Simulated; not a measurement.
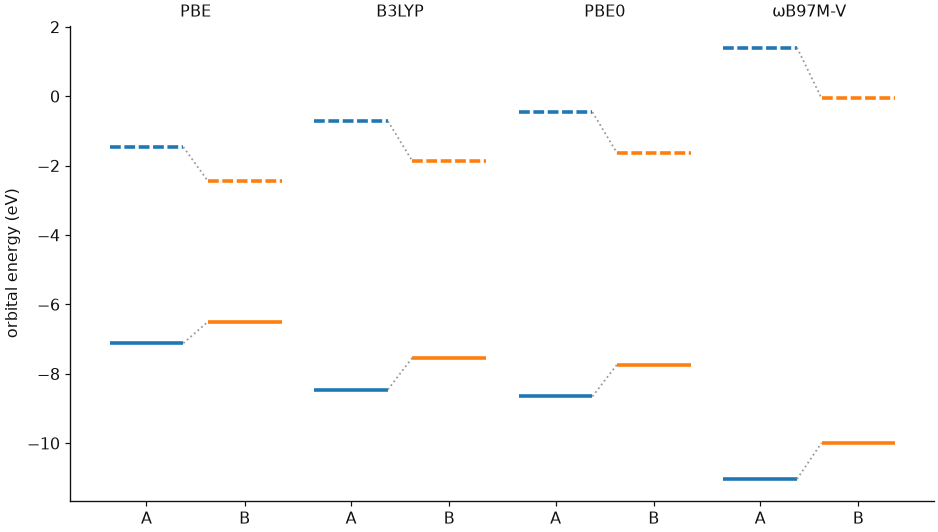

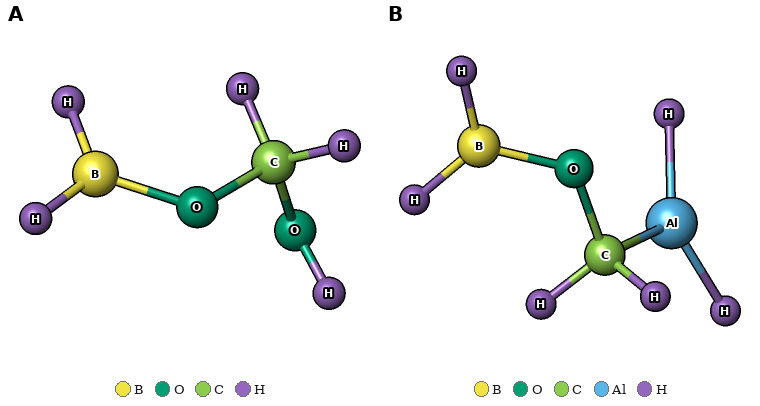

One change: A, CH₅BO₂ (SMILES BOCO), becomes B, CH₆AlBO (SMILES BO[CH2][AlH2]). OH on C is replaced by AlH₂. HOMO (solid) and LUMO (dashed) computed in def2-TZVPP at PBE0-D4/def2-TZVP geometries, both minima by their frequencies, gas phase. Empty levels above zero depend strongly on the basis.

What does the change do to HOMO and LUMO?

Answer. PBE: the HOMO rises by 0.62 eV, the LUMO falls by 0.98 eV, and the separation goes from 5.66 to 4.06 eV. B3LYP: the HOMO rises by 0.92 eV, the LUMO falls by 1.15 eV, and the separation goes from 7.74 to 5.66 eV. PBE0: the HOMO rises by 0.92 eV, the LUMO falls by 1.18 eV, and the separation goes from 8.20 to 6.10 eV. ωB97M-V: the HOMO rises by 1.04 eV, the LUMO falls by 1.46 eV, and the separation goes from 12.44 to 9.93 eV.

Do the functionals agree on the effect?

Answer. They agree on the direction for both levels; the HOMO shift lies between 0.62 and 1.04 eV and the LUMO shift between −1.46 and −0.98 eV, while the separations themselves differ by up to 6.8 eV between functionals.

Note: one conformer of each flexible molecule.
